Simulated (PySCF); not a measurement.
## Electronic structure of C$_{5}$H$_{7}$BrOSi in real space

Input

```
{"job": {"kind": "uv", "xc": "PBE0", "basis": "def2-SVPD", "nstates": 8, "ntriplets": 3}, "charge": 0, "multiplicity": 1}
C      1.777289     1.047482     0.864064
C      1.612134    -0.040651     0.134530
C      0.728997    -0.137035    -1.063609
Si    -0.816716    -1.189842    -0.703090
C     -1.966424    -0.183357     0.414429
Br    -3.510520    -1.124487     1.045440
C     -1.787190     1.052949     0.737692
O     -1.533890     2.164001     0.965829
H      1.278928     1.973076     0.627378
H      2.423018     1.061236     1.724948
H      2.128857    -0.953914     0.399795
H      0.440009     0.861270    -1.394031
H      1.277314    -0.607085    -1.880180
H     -0.493669    -2.415036     0.032669
H     -1.562552    -1.500617    -1.927774
```

Command:

```sh
OMP_NUM_THREADS=1 python probes_run.py task.json out
```

Geometry: GFN2-xTB.

Method: PySCF 2.14.0, PBE0/def2-SVPD, SCF density, gas phase.

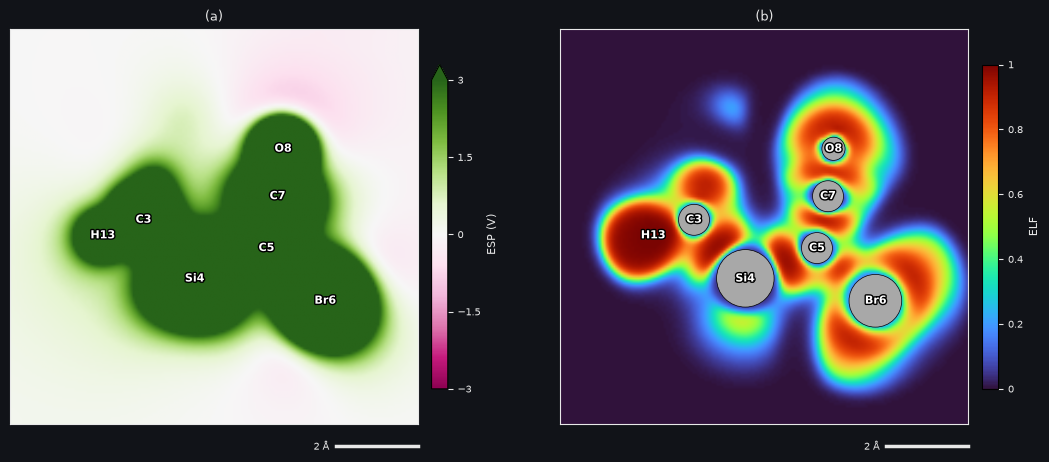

Figure 1. (a) electrostatic potential; (b) electron localisation function on the plane of atoms Br6, C5 and C7. Grey discs cover the atomic cores in the ELF map.

Read the bonding off the picture.

The plane passes through C, Si, Br, O and H nuclei. C–O (1.16 Å): the ELF peaks at about 0.85 between the atoms (a short, multiple covalent bond). C–C (1.29 Å): the ELF peaks at about 0.90 between the atoms; a short, multiple covalent bond. C–Si (1.89 Å): the ELF peaks at about 0.95 between the atoms, as expected for localised, covalent bonding. C–Br (1.92 Å): the ELF peaks at about 0.85 between the atoms; localised, covalent bonding. C–H (1.09 Å): the ELF climbs to about 1 towards the hydrogen, as it does in any bond to H (a covalent bond by its length). The ELF also peaks beside Br6 and O8, away from the bonds: lone-pair regions. In this plane, outside the dense part of the molecule, the potential is most negative (−0.8 V) near O8.

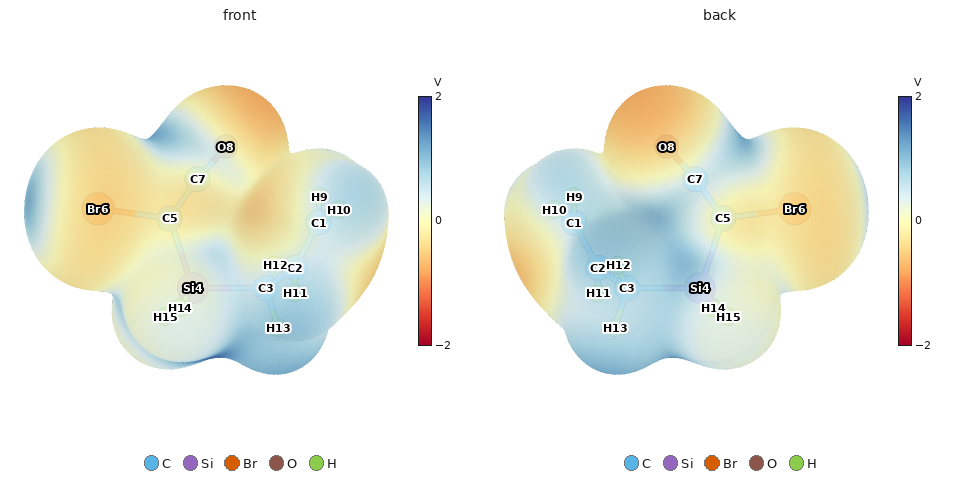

Figure 2. The electrostatic potential painted on the density surface at 0.002 e/bohr³, seen from the front and from behind; red is negative and blue positive.

Where is the surface potential most negative and most positive?

The most negative region (about −0.7 V, or −16 kcal/mol for a unit charge) lies over O8, the most positive (about +1.4 V, or +32 kcal/mol for a unit charge) over Si4. Br6 shows a σ-hole: about +1.1 V, or +25 kcal/mol for a unit charge at the tip opposite its bond, against about −0.3 V, or −7 kcal/mol for a unit charge on its flanks.

How polar is the molecule by this calculation?

Its dipole moment is 1.85 D.

Timing: the TDDFT PBE0/def2-SVPD run behind this (15 atoms in its input) took 2.2 min (wall time) on one thread of Arm Neoverse V1, with a peak memory of 0.97 GiB. The host was shared with other jobs.
